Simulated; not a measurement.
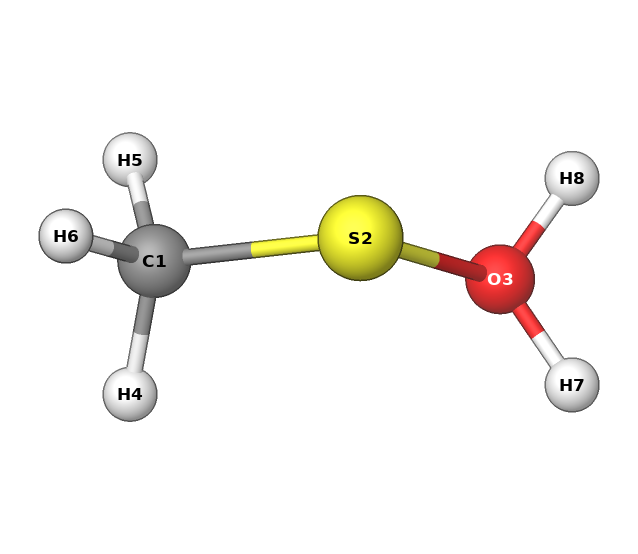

The species has charge +1 and is a spin singlet. Computed geometry: PBE0-D4/def2-TZVP optimisation. No frequency run is at hand to confirm it as a minimum.

What are the angles S2–C1–H4, S2–C1–H6, H4–C1–H5, H4–C1–H6, C1–S2–O3, S2–O3–H7, H7–O3–H8?

```json
{"angle": "S2–C1–H4", "degrees": "112.9"}
{"angle": "S2–C1–H6", "degrees": "100.2"}
{"angle": "H4–C1–H5", "degrees": "113.7"}
{"angle": "H4–C1–H6", "degrees": "108.0"}
{"angle": "C1–S2–O3", "degrees": "98.7"}
{"angle": "S2–O3–H7", "degrees": "113.6"}
{"angle": "H7–O3–H8", "degrees": "110.9"}
```

The PBE0-D4/def2-TZVP relaxation behind this (8 atoms in its input) took 20 s of wall time on 2 threads of Arm Neoverse V1. The host was shared, so the time is rough. The program was a development build.
